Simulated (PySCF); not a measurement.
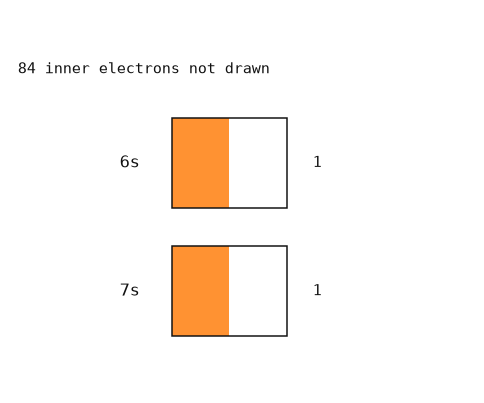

Fig. 1: The outer shells of the nominal configuration: a box for each of the 2l + 1 orbitals, shaded by the share of the shell that is filled, with the electron count at the right.

## Rn: atomic calculation

- system: Rn, configuration 1s2 2s2 2p6 3s2 3p6 3d10 4s2 4p6 4d10 4f14 5s2 5p6 5d10 6s1 6p6 7s1, multiplicity 3.
- method: unrestricted PBE0, aug-cc-pVTZ-DK3, spin-free X2C-1e, Gaussian nucleus (PySCF)

The input:
```python
from pyscf import gto, scf, dft, mp, cc
import basis_set_exchange as bse
mol = gto.M(atom="Rn 0 0 0", charge=0, spin=2, symmetry="D2h",
            basis=gto.basis.parse(bse.get_basis("aug-cc-pVTZ-DK3", elements=["Rn"], fmt="nwchem")),
            nucmod="G")
mf = dft.UKS(mol, xc="PBE0").sfx2c1e()
mf.irrep_nelec = {'Ag': (13, 11), 'B1g': (3, 3), 'B2g': (3, 3), 'B3g': (3, 3), 'Au': (1, 1), 'B1u': (7, 7), 'B2u': (7, 7), 'B3u': (7, 7)}
mf.kernel()
```

The script is an equivalent of what the driver set up; the driver started from orbitals of its own, so the log can be shorter than this script's would be, and it computed the properties (radii, ⟨L²⟩, response) afterwards. It held the occupations shell by shell, which the script's counts by irreducible representation don't always enforce.

Hardware: 1 CPU thread, shared host.

The program's output (extracts):
```
damping factor = 0
level_shift factor = 0
DIIS = <class 'pyscf.scf.diis.CDIIS'>
diis_start_cycle = 1
diis_space = 10
diis_damp = 0
SCF conv_tol = 1e-09
SCF conv_tol_grad = None
number electrons alpha = 44  beta = 42
XC functionals = PBE0
    C. Adamo and V. Barone.,  J. Chem. Phys. 110, 6158 (1999)
    M. Ernzerhof and G. E. Scuseria.,  J. Chem. Phys. 110, 5029 (1999)
cycle= 1 E= -23558.7393022405  delta_E= -0.00668  |g|= 0.0272  |ddm|= 1.51
cycle= 2 E= -23558.7395377042  delta_E= -0.000235  |g|= 0.0218  |ddm|= 0.127
cycle= 3 E= -23558.7396686706  delta_E= -0.000131  |g|= 0.00114  |ddm|= 0.0947
cycle= 4 E= -23558.7396700808  delta_E= -1.41e-06  |g|= 0.000292  |ddm|= 0.0452
cycle= 5 E= -23558.7396701708  delta_E= -9.01e-08  |g|= 1.42e-05  |ddm|= 0.0101
cycle= 6 E= -23558.739670171  delta_E= -2.18e-10  |g|= 8.51e-07  |ddm|= 0.000763
converged SCF energy = -23558.739670171  <S^2> = 2.0010191  2S+1 = 3.0006793
```

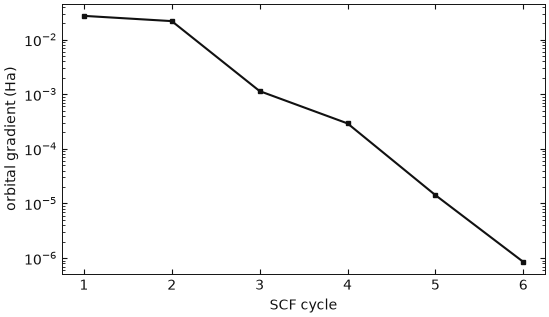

Fig. 2: Convergence: orbital gradient against the SCF cycle. The residual falls at every step. It goes from 0.027 to 8.5×10⁻⁷ in 6 steps.

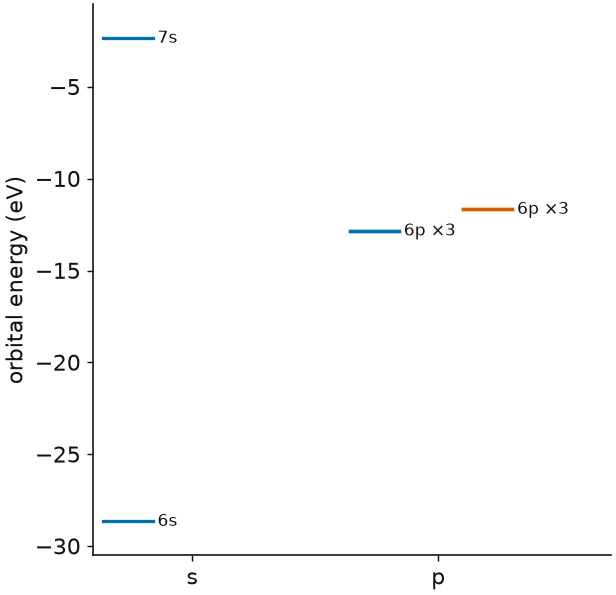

Fig. 3: Orbital energies of the mean field, from the top down to −28.7 eV, by angular momentum, α spin at the left of each column and β at the right; ×n counts the orbitals under one label. Empty levels that the record names by l alone aren't drawn. The highest filled orbital is 7s α at −2.36 eV, the lowest empty one s β at −24.6 eV.

Results in brief:

- outcome: converged
- total energy: −23558.7397 hartree
- ⟨S²⟩: 2.001
- SCF iterations: 6
- CPU time: 3 s (integrals apart)

Remarks:

The driver held the occupations shell by shell, and empty s levels lie below the filled 6p. This is not the ground configuration of the species.
